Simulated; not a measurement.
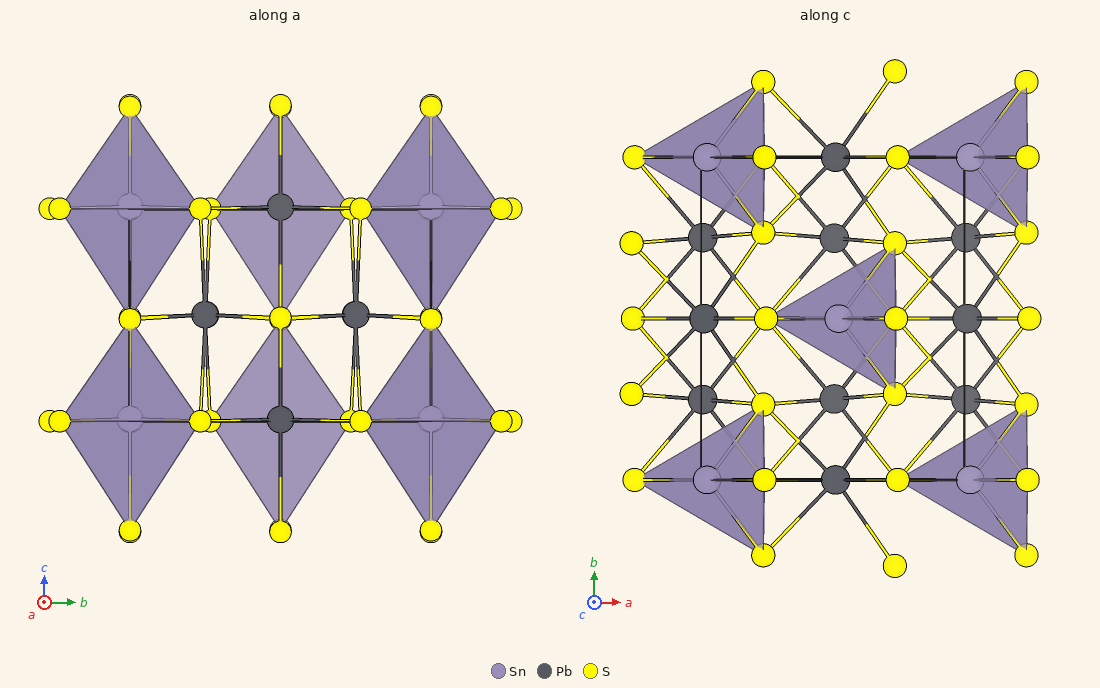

Polyhedral model, viewed along the a axis and along the c axis. The frame is the conventional unit cell; atoms at its boundary are shown with their periodic copies. Some atoms of the next cells are drawn as well.

SnPb$_{3}$S$_{4}$, space group Cm (No. 8), a = 8.48 Å, b = 8.49 Å, c = 7.34 Å, α = 90.00°, β = 125.24°, γ = 90.00°.

Computational set-up: unnamed code, DFT PBE, scalar-relativistic, plane waves, PAW, an energy cutoff of 420 eV, k-points about 0.17 Å⁻¹ apart, Gaussian smearing of 0.01 eV, no spin polarisation.

Classify it as metallic or gapped, with the value.

Answer. A semiconductor at this level, with a gap of 0.07 eV, indirect; the smallest direct gap is 0.14 eV.

Starting structure: a structure type filled with these elements by a generator (whether the compound takes this form wasn't checked). Earlier steps of the study, as a rule a relaxation of our own, may have changed the cell and positions, so they can lie some per cent off the listed ones. It was run through an electronic-structure code as a DFT input.

Timing: the run behind this (8 atoms in its input, 3 SCF iterations) took 59 s on one thread of AMD EPYC 9R45 (Zen 5), with a peak memory of 1 GiB. The command was `dft run input.yaml --threads 1 --pin off --max-ram 2560MiB --backend cpu --events-out ev --progress --plain --runs-dir out`. The host was shared, and the program was a development build.
